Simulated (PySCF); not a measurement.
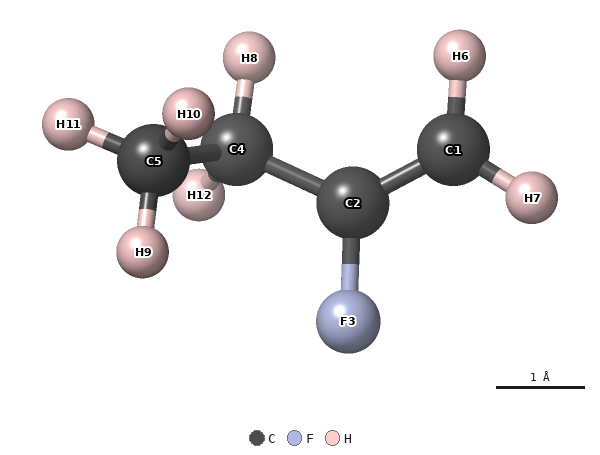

Figure 1. The starting structure (ball-and-stick view, seen on its broad side; atoms are numbered from 1 in the order of the input). Bond lengths as drawn: C–C 1.32 to 1.53 Å, C–F 1.36 Å and C–H 1.07 to 1.09 Å.

Geometry relaxation of C$_{4}$H$_{7}$F

The run: geometry relaxation of C$_{4}$H$_{7}$F, SMILES C=C(F)CC. Method and program: PBE0-D3(BJ)/def2-SVP geometry optimisation, gas phase (PySCF 2.14.0).

## Input
```
{"job": {"xc": "PBE0", "basis": "def2-SVP", "d3": "d3bj", "grid": 1, "kind": "geom"}, "charge": 0, "multiplicity": 1}
C     -1.615048    -0.117727     1.223417
C     -0.850234     0.430542     0.299635
F     -0.813485     1.781992     0.189917
C      0.043902    -0.251232    -0.683940
C      1.515280    -0.032844    -0.324532
H     -1.664011    -1.183925     1.333369
H     -2.210907     0.482592     1.887015
H     -0.187991    -1.315903    -0.697954
H      1.740542     1.030533    -0.291589
H      1.733380    -0.463735     0.649922
H      2.158087    -0.501079    -1.065512
H     -0.148766     0.163474    -1.676696
```

The first line tells a small driver script what to run in PySCF; the rest is the geometry in Å.

Launch command:
```bash
OMP_NUM_THREADS=1 python <driver script> task.json out
```

## What the program printed
```
step   0  E = -255.98707873  max force = 0.012934
step   1  E = -255.98870751  max force = 0.004285
step   2  E = -255.98880015  max force = 0.002182
step   3  E = -255.98886538  max force = 0.000563
step   4  E = -255.98886768  max force = 0.000265
optimisation converged
```

## Trajectory as extended XYZ (Å, eV, eV/Å), 5 frames, from step=0 to step=4
```
12
Properties=species:S:1:pos:R:3:forces:R:3 step=0 energy=-6965.76321
C    -1.6151   -0.1177    1.2234   -0.1395  -0.0564   0.1470
C    -0.8502    0.4305    0.2996    0.1918   0.6651  -0.6372
F    -0.8135    1.7820    0.1899    0.1217  -0.5397  -0.0077
C     0.0439   -0.2512   -0.6839    0.2993   0.4565   0.6114
C     1.5153   -0.0328   -0.3245   -0.5219  -0.1115  -0.2355
H    -1.6640   -1.1839    1.3334    0.0201  -0.6621  -0.0099
H    -2.2109    0.4826    1.8870   -0.2901   0.4167   0.3500
H    -0.1880   -1.3159   -0.6979   -0.1349  -0.3072  -0.0512
H     1.7405    1.0305   -0.2916    0.1360   0.4038   0.0291
H     1.7334   -0.4637    0.6499    0.1393  -0.1501   0.3860
H     2.1581   -0.5011   -1.0655    0.3309  -0.1663  -0.2785
H    -0.1488    0.1635   -1.6767   -0.1528   0.0512  -0.3035
12
Properties=species:S:1:pos:R:3:forces:R:3 step=1 energy=-6965.80754
C    -1.6818   -0.0975    1.2121   -0.0856  -0.0192  -0.0038
C    -0.8248    0.4379    0.3475    0.2203  -0.0972   0.1333
F    -0.6107    1.7607    0.3509   -0.1168   0.1164  -0.0437
C     0.0451   -0.2592   -0.6414   -0.0579  -0.0320  -0.1180
C     1.5292   -0.0374   -0.3729    0.0507   0.0200   0.0693
H    -1.8235   -1.1786    1.2401   -0.0391   0.0383  -0.0386
H    -2.2520    0.5322    1.8980    0.0404  -0.0119   0.0024
H    -0.2006   -1.3327   -0.6373   -0.0022   0.0491  -0.0005
H     1.7656    1.0376   -0.3577   -0.0036  -0.0428  -0.0097
H     1.8120   -0.4579    0.6053    0.0223   0.0159  -0.0299
H     2.1534   -0.5131   -1.1441   -0.0373  -0.0012   0.0028
H    -0.2091    0.1254   -1.6468    0.0088  -0.0354   0.0365
12
Properties=species:S:1:pos:R:3:forces:R:3 step=2 energy=-6965.81006
C    -1.6843   -0.0995    1.2113    0.0440   0.0035   0.0139
C    -0.8289    0.4372    0.3432   -0.1122  -0.0772  -0.0036
F    -0.6973    1.7696    0.2778    0.0597   0.0466   0.0287
C     0.0569   -0.2636   -0.6289   -0.0454  -0.0480  -0.0738
C     1.5403   -0.0307   -0.3636    0.0632   0.0083   0.0347
H    -1.8003   -1.1839    1.2624    0.0090   0.0712   0.0164
H    -2.2700    0.5345    1.8816    0.0109  -0.0411  -0.0567
H    -0.1827   -1.3383   -0.6098    0.0209   0.0411   0.0127
H     1.7741    1.0452   -0.3617   -0.0128  -0.0358  -0.0091
H     1.8338   -0.4404    0.6165   -0.0107   0.0213  -0.0406
H     2.1610   -0.5127   -1.1352   -0.0392   0.0232   0.0337
H    -0.1990    0.1009   -1.6411    0.0126  -0.0129   0.0438
12
Properties=species:S:1:pos:R:3:forces:R:3 step=3 energy=-6965.81183
C    -1.6921   -0.0832    1.2099    0.0220   0.0108   0.0019
C    -0.8166    0.4399    0.3554   -0.0162   0.0151  -0.0010
F    -0.6313    1.7694    0.3232   -0.0070  -0.0289  -0.0003
C     0.0515   -0.2711   -0.6253    0.0283   0.0204   0.0123
C     1.5391   -0.0397   -0.3758   -0.0163  -0.0105  -0.0020
H    -1.8408   -1.1622    1.2445   -0.0085  -0.0030  -0.0006
H    -2.2660    0.5558    1.8826   -0.0018   0.0044  -0.0030
H    -0.1906   -1.3432   -0.5958   -0.0027  -0.0111   0.0029
H     1.7732    1.0346   -0.3839    0.0004   0.0038  -0.0062
H     1.8412   -0.4433    0.6023    0.0048   0.0003   0.0056
H     2.1486   -0.5270   -1.1506   -0.0005  -0.0032  -0.0008
H    -0.2126    0.0889   -1.6353   -0.0025   0.0019  -0.0089
12
Properties=species:S:1:pos:R:3:forces:R:3 step=4 energy=-6965.81189
C    -1.6929   -0.0662    1.2097   -0.0015   0.0048  -0.0009
C    -0.8172    0.4453    0.3488    0.0136  -0.0038  -0.0100
F    -0.6307    1.7734    0.2980   -0.0069  -0.0055   0.0031
C     0.0525   -0.2795   -0.6207    0.0009   0.0103   0.0034
C     1.5398   -0.0481   -0.3726   -0.0073  -0.0022  -0.0021
H    -1.8447   -1.1442    1.2551   -0.0019  -0.0060   0.0070
H    -2.2684    0.5810    1.8729   -0.0014   0.0091  -0.0003
H    -0.1916   -1.3510   -0.5785   -0.0018  -0.0049   0.0026
H     1.7756    1.0257   -0.3920    0.0017   0.0036  -0.0040
H     1.8423   -0.4425    0.6092    0.0006   0.0013   0.0066
H     2.1481   -0.5439   -1.1429    0.0034  -0.0048  -0.0005
H    -0.2095    0.0686   -1.6355    0.0006  -0.0019  -0.0049
```

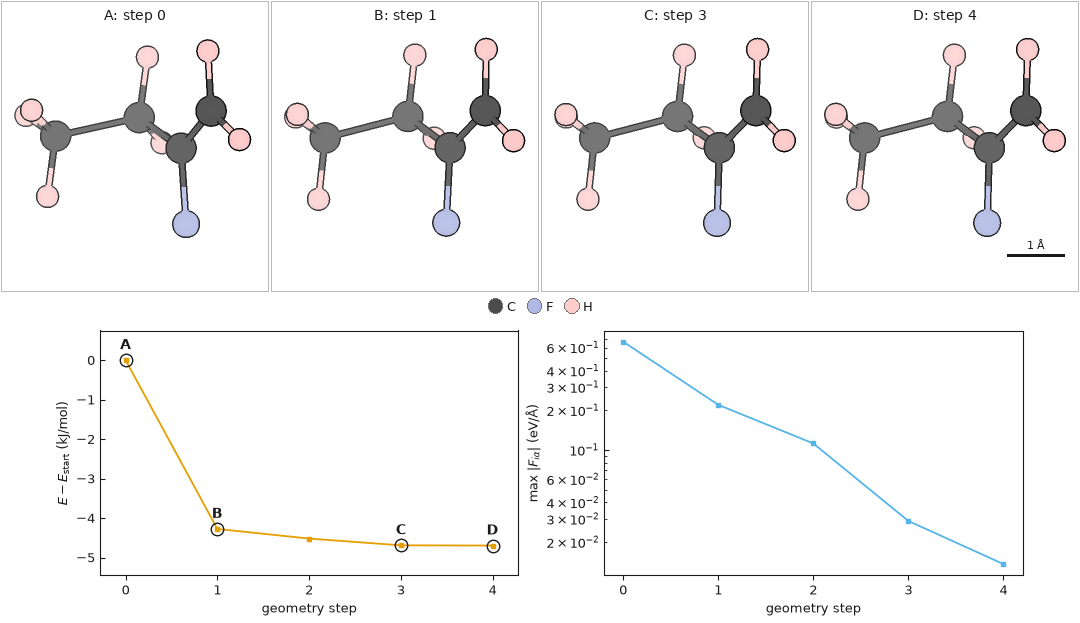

Figure 2. Frames of the relaxation (ball-and-stick view, seen at a tilt) above the curves, on which the letters mark them (steps are counted from 0).

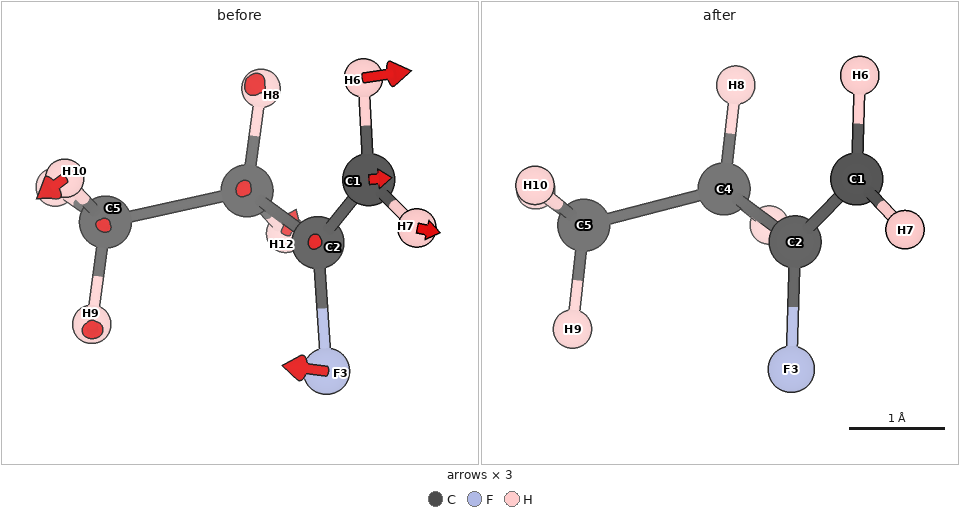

Figure 3. Before (left) and after (right) the relaxation, at one scale (ball-and-stick view, seen at a tilt). The red arrows give the displacements, magnified 3 times. The largest moves after the best rigid fit, 0.19 Å, are those of F3 and H6. By element the largest moves are H 0.19 Å, F 0.19 Å, C 0.09 Å. Among the contacts that change: C1–H6 1.073 → 1.090 Å, C1–H7 1.075 → 1.091 Å, C2–F3 1.356 → 1.342 Å, C1–C2 1.319 → 1.330 Å. Among the angles that change: C2–C4–C5 110.8° → 112.9°. The energy falls by 4.70 kJ/mol in 4 geometry steps. The largest force component goes from 0.67 to 0.014 eV/Å. (Atoms are counted from 1 in the order of the input.)

## Results in brief

- outcome: converged
- total energy: −255.988868 hartree
- dipole moment: 1.44 D
- point group: C1
- hardware: 1 CPU thread, shared host
- wall time: 16 s
- peak memory: 0.44 GiB

Hardware used: one thread of Arm Neoverse V2. The machine was shared with other jobs.
